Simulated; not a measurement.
# C2H3InO (SMILES C[C-]1[O][In+]1): what the fields show

Input

```
crystal:
  periodic: [false, false, false]
  atoms:
    - {symbol: C, position_ang: [-0.716740, -0.308742, -0.309483]}
    - {symbol: C, position_ang: [0.554692, -0.594641, -1.048234]}
    - {symbol: In, position_ang: [1.920358, -1.717111, -2.536819]}
    - {symbol: O, position_ang: [1.556300, 0.098717, -0.847256]}
    - {symbol: H, position_ang: [-1.519729, -0.114700, -1.038909]}
    - {symbol: H, position_ang: [-0.608980, 0.546757, 0.378214]}
    - {symbol: H, position_ang: [-1.019616, -1.210898, 0.246284]}
basis:
  gaussian: {orbitals: def2-TZVPD}
hamiltonian: {xc: pbe0}
output: {forces: true, orbitals: {seedname: orbitals}}
```

Command:

```sh
dft run input.yaml --threads 2 --pin off --max-ram 4350MiB --events-out events.jsonl --progress --plain --runs-dir runs
```

Geometry: PBE0-D3(BJ)/def2-SVP; core potentials replace the inner electrons of In.

All numbers below come from isolated molecule in a Gaussian basis; Kohn-Sham density functional theory, functional PBE0.

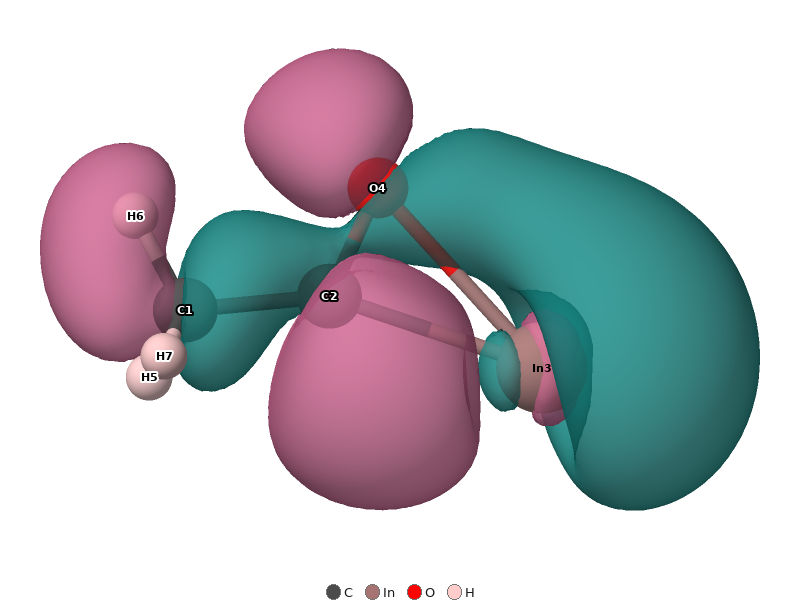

Figure 1. The HOMO at ±0.06 Å⁻³ᐟ² (teal and pink are the two phases), seen across its widest extent.

Where does this orbital lie, and at what energy?

Answer. Its weight (Hirshfeld) is mainly on In3 (about 35 %), C2 (about 35 %), O4 (about 20 %) and C1 (about 10 %). Its energy is −5.34 eV.

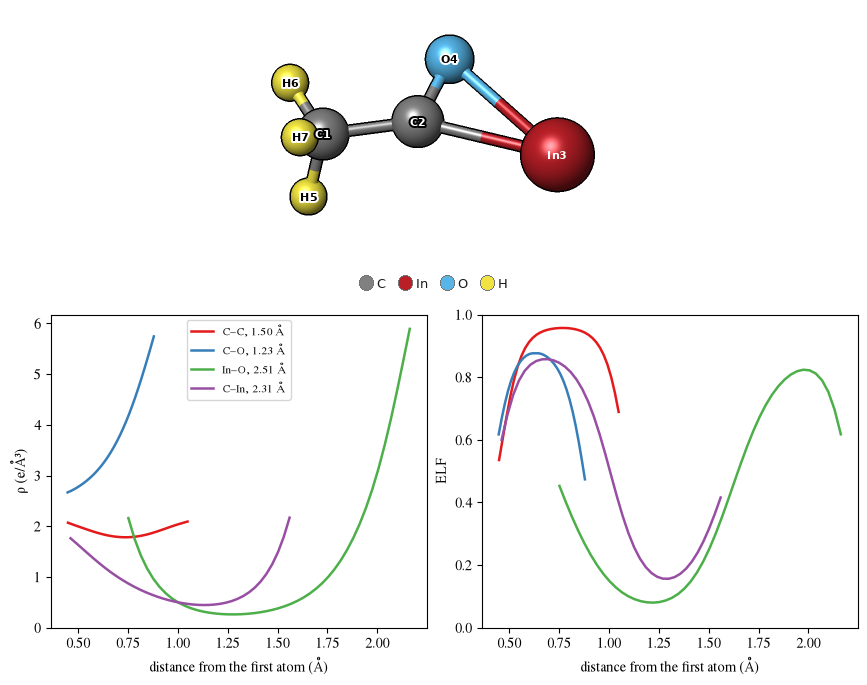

Figure 2. Electron density and ELF along straight lines between neighbouring atoms. The curves leave out the atomic cores. The structure is drawn too.

Compare the contacts.

Answer. C–C (1.50 Å): ρ is about 1.8 e/Å³ halfway; the ELF peaks at about 0.95 between the atoms, as expected for a shared electron pair.
C–O (1.23 Å): ρ is about 3.2 e/Å³ halfway; the ELF peaks at about 0.90 between the atoms, as expected for a polar covalent bond.
In–O (2.51 Å): the density is about 0.26 e/Å³ at the midpoint; the ELF is about 0.10 at the midpoint.
C–In (2.31 Å): ρ is about 0.45 e/Å³ halfway; the ELF peaks at about 0.85 in the valence shell of C, 0.7 Å from its nucleus, and drops to about 0.15 between the two atoms.

The run behind this (7 atoms in its input) took 14 s (wall time) on 2 threads of Intel Xeon at 2.5 GHz (Skylake/Cascade Lake). The host was shared, and the program was a development build.
